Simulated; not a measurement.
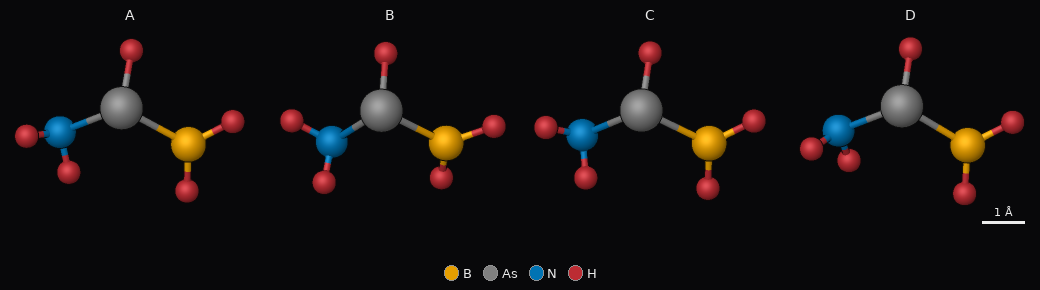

4 geometries from one relaxation of BAsNH5 (coarse preliminary run), in shuffled order. A ball-and-stick model, seen at a tilt.

The start comes from a force field.

Method: RKS PBE-D4/def2-SVP. Set-up: force threshold 0.03 eV/Å; at most 200 steps.

Put them in the order of the run, from the start to the converged end.

Answer. B, C, A, D. They are steps 0, 3, 6, 15, at +10.9 kcal/mol, +1.88 kcal/mol, +0.70 kcal/mol relative to the last. The atom that moves furthest after the best rigid fit is an H atom (1.02 Å). Largest moves by element: H 1.02 Å, N 0.44 Å, As 0.22 Å, B 0.08 Å. Near-neighbour distances that change, for instance: B–H 1.123 → 1.217 Å, H–N 1.099 → 1.028 Å, As–H 1.570 → 1.534 Å, B–H 1.241 → 1.216 Å. Bond angles that change, for instance: B–As–N 90.5° → 108.2°, N–As–H 93.3° → 100.1°, B–As–H 93.0° → 99.3°. Among other motions, groups turn about As–N by about 75°, As–B by about 20°. The energy falls by 10.9 kcal/mol in 11 accepted moves (15 points after the start). Largest force component: 3.2 eV/Å at the start, 0.012 eV/Å at the end. The line search rejected the trial steps at points 5, 9, 11, 14 of the run, counted from 0.

Timing: the run behind this (8 atoms in its input) took 17 s of wall time on 2 threads of Arm Neoverse V2. Launch command: `dft run in.yaml --threads 2 --pin off --events-out ev --progress --plain --max-ram 4352MiB`. The host was shared, so the time is rough. The program was a development build.
